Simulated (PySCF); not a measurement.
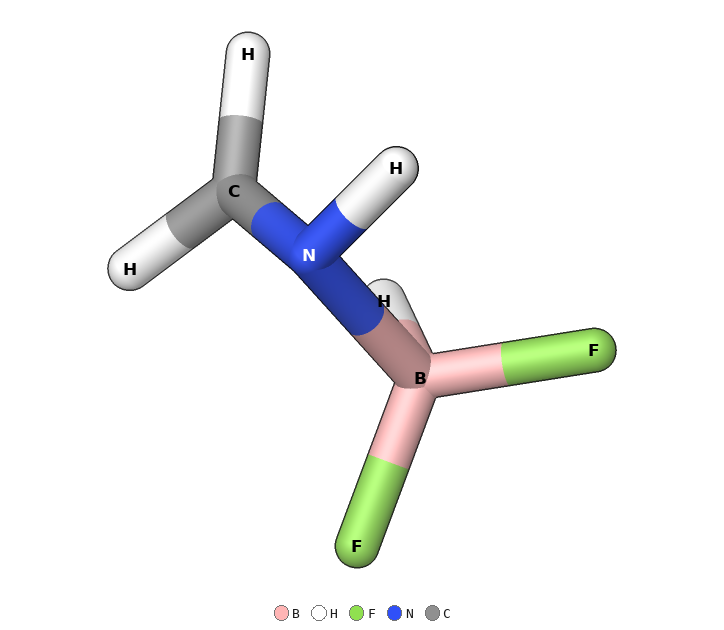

Computed geometry: PBE0-D4/def2-TZVP saddle-point search. Level of theory: RKS PBE0-D4/def2-TZVPP, density fitting (PySCF 2.14.0).

**Estimate the dispersion correction.**

−11.0 kJ/mol.

Time and hardware: the PBE0-D4/def2-TZVPP run behind this (9 atoms in its input) took 11 s (wall time) on 4 threads of Arm Neoverse V2. The host was shared with other jobs.
